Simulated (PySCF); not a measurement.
## A study: C4H7N, SMILES `CC1CC=N1`

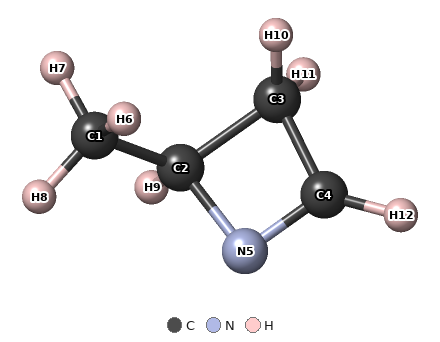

The molecule, with its atoms numbered as below. No frequency check shows the geometry to be a minimum.

Geometry (Å), atoms numbered from 1:

```
C1      -1.7340   -0.0247    0.2727
C2      -0.4237    0.0026   -0.4859
C3       0.6428    1.0320   -0.0204
C4       1.3980   -0.2216    0.2682
N5       0.5230   -1.0732   -0.1055
H6      -1.5479   -0.0568    1.3440
H7      -2.3194    0.8621    0.0393
H8      -2.3020   -0.9089   -0.0047
H9      -0.5980   -0.0005   -1.5640
H10      0.3657    1.6272    0.8477
H11      1.0598    1.6781   -0.7912
H12      2.3824   -0.4189    0.6593
```

Part 1: Bonding charge

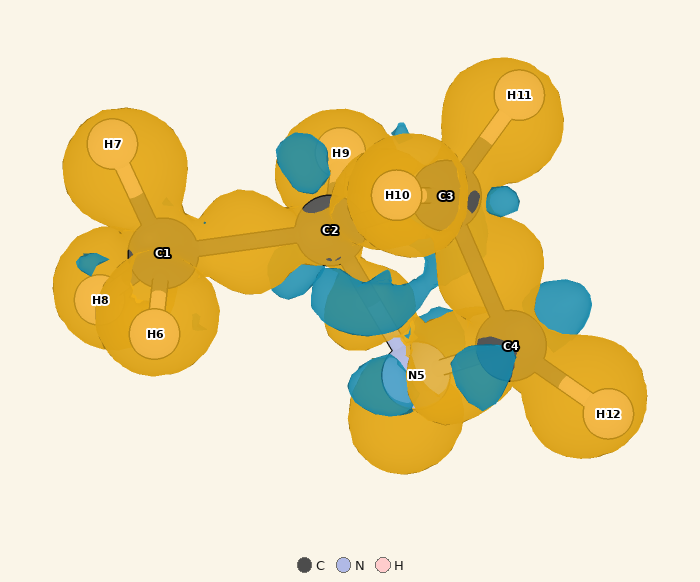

Deformation density (molecule less spherical, spin-averaged free atoms at the same positions), surfaces at ±0.1 e/Å³; yellow: gain, teal: loss.

Method: PBE/6-311+G**; geometry: GFN2-xTB; program: PySCF.

> Describe the bonding that the map shows.

The five largest and four smallest: C4–H12: +0.72 e/Å³ at the bond critical point (bond length 1.08 Å). C2–H9: +0.69 e/Å³ at the bond critical point (bond length 1.09 Å). C1–H8: +0.66 e/Å³ at the bond critical point (bond length 1.09 Å). C1–H6: +0.65 e/Å³ at the bond critical point (bond length 1.09 Å). C3–H10: +0.65 e/Å³ at the bond critical point (bond length 1.09 Å). C3–C4: +0.47 e/Å³ at the bond critical point (bond length 1.49 Å). C1–C2: +0.44 e/Å³ at the bond critical point (bond length 1.51 Å). C2–C3: +0.41 e/Å³ at the bond critical point (bond length 1.55 Å). C2–N5: +0.36 e/Å³ at the bond critical point (bond length 1.48 Å). In all, 2.5 electrons gather in the regions of gain relative to the promolecule.

> Where do the Hirshfeld charges lie?

The highest Hirshfeld charge is on H12 (+0.05 e), the lowest on N5 (−0.18 e).

```
atom  charge (e)
  C1       −0.11
  C2       +0.01
  C3       −0.08
  C4       +0.03
  N5       −0.18
  H6       +0.04
  H7       +0.04
  H8       +0.04
  H9       +0.04
 H10       +0.04
 H11       +0.04
 H12       +0.05
```

Part 2: Bond critical points

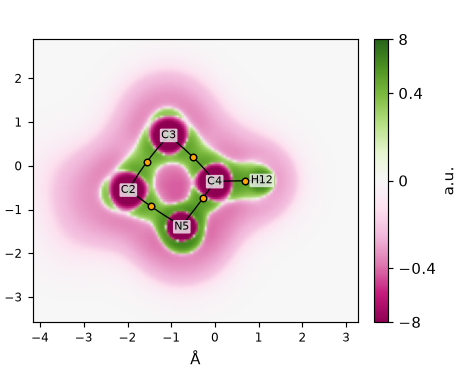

Negative Laplacian of the density (−∇²ρ) in the plane of C2, C3, C4, N5 and H12 (green positive, pink negative, colour scale in a.u., logarithmic beyond ±0.04), with bond paths and bond critical points (dots).

> At which bond critical points in this plane is charge locally concentrated, and at which depleted?

Concentrated (∇²ρ < 0): C4–N5 (−0.96 a.u.); C4–H12 (−0.99 a.u.); C2–N5 (−0.62 a.u.); C3–C4 (−0.58 a.u.); C2–C3 (−0.47 a.u.). At none is it depleted.

> Where along C4–H12 does the critical point lie?

0.69 Å from C4 and 0.38 Å from H12.

Part 3: Local ionisation energy

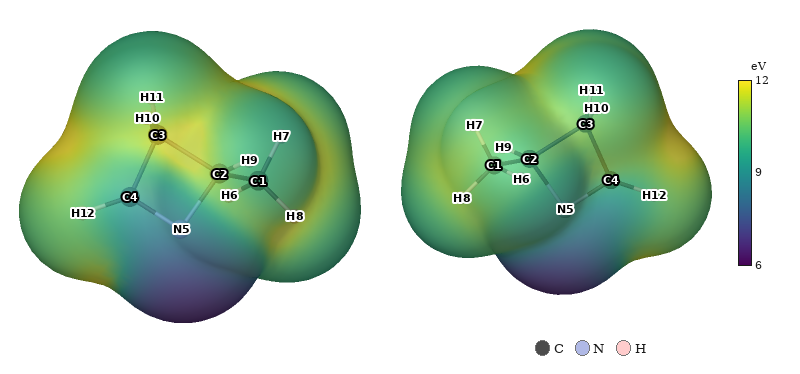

Average local ionisation energy on the surface of electron density 0.001 a.u. (back view left, front view right).

> Locate the minima of the map.

The lowest value is 6.4 eV, 2.0 Å from N5. Further minima include 9.6 eV, 1.4 Å from H9; 9.9 eV, 1.4 Å from H11. For comparison, the highest occupied orbital lies at −5.8 eV.

Part 4: Excited states

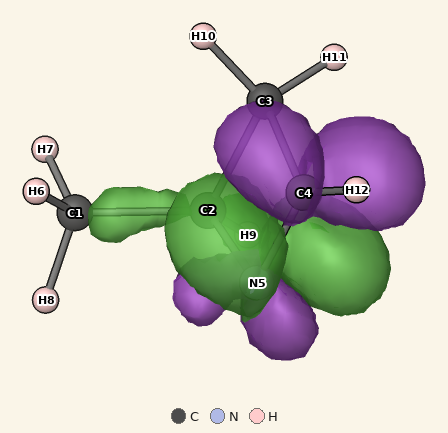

Unrelaxed difference density of T₂ less the ground state (TDA triplet states), ±0.02 e/Å³; purple: gain, green: loss.

PySCF calculation, CAM-B3LYP/6-311+G**, gas phase; geometry: GFN2-xTB.

> How does the charge move on excitation?

0.31 e is displaced in all, of which about 0.1 e passes between atoms: N5 (0.07 e) loses electrons and C4 (0.07 e) gains them. The state: 4.81 eV (258 nm), spin-forbidden from the singlet ground state; the leading pair carries 100 %; hole on N5 (45 %), C4 (33 %) and C2 (6 %), electron on C4 (40 %), N5 (38 %) and H12 (6 %); their centroids lie 0.3 Å apart.

Part 5: Removing or adding an electron

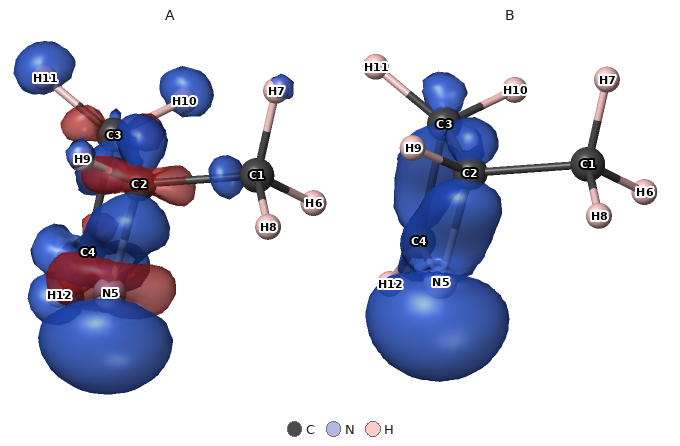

The Fukui function f⁻ from two separate SCF calculations and the density of the HOMO, at ±0.05 e/Å³ (blue positive, red negative).

Computed with PySCF, B3LYP/def2-SVPD, geometry: GFN2-xTB.

> Which panel is which, and how good is the frozen-orbital picture?

A is f⁻ (it has negative regions), B the HOMO density. The HOMO lies on N5 (61 %), C2 and C3 (10 % each) and C4 (10 %); f⁻ (Hirshfeld-condensed) is largest on N5 (0.32); the vertical ionisation energy is 9.57 eV (the stability of the cation's solution wasn't checked). Relaxation shifts 35 % of the electron between atoms. The orbital energy is −7.09 eV.

Part 6: Magnetic shielding

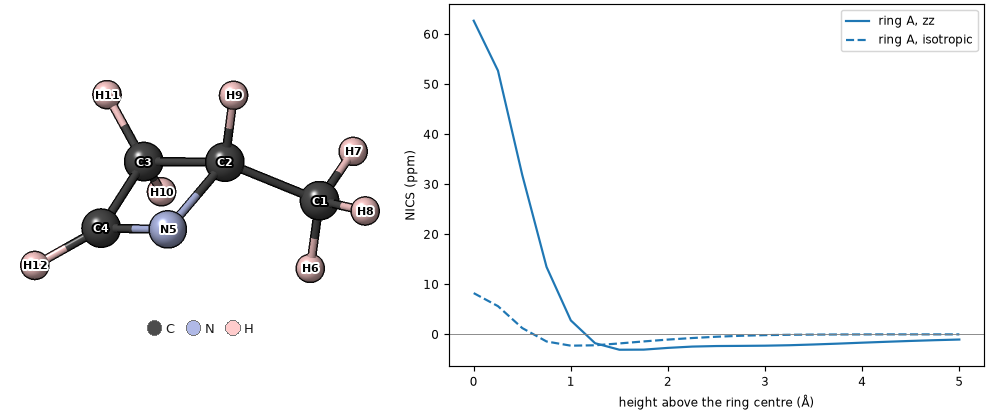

GIAO NICS scans along the ring normals; ring A: 4-membered ring C2/C3/C4/N5.

Computed with PySCF, PBE0/def2-SVP, geometry: GFN2-xTB.

> Read the scans.

Ring A is neither clearly shielded nor deshielded above its centre; an sp³ atom breaks the ring's conjugation, so the values mix its σ bonds and separate π bonds and show no closed π ring current: NICSzz reaches +62.7 ppm at 0.00 Å; NICS(0) = +8.2, NICS(1) = −2.3 and −1.8, NICS(1)zz = +2.8 and +2.1 (two faces) ppm.

> What absolute proton shieldings does the same calculation give?

From 23.6 ppm (H12) to 30.9 ppm (H6).

The PySCF runs shown took 21 s, 9.6 min, 110 s and 19 s on 1 thread of Arm Neoverse V2, with other jobs on the host.
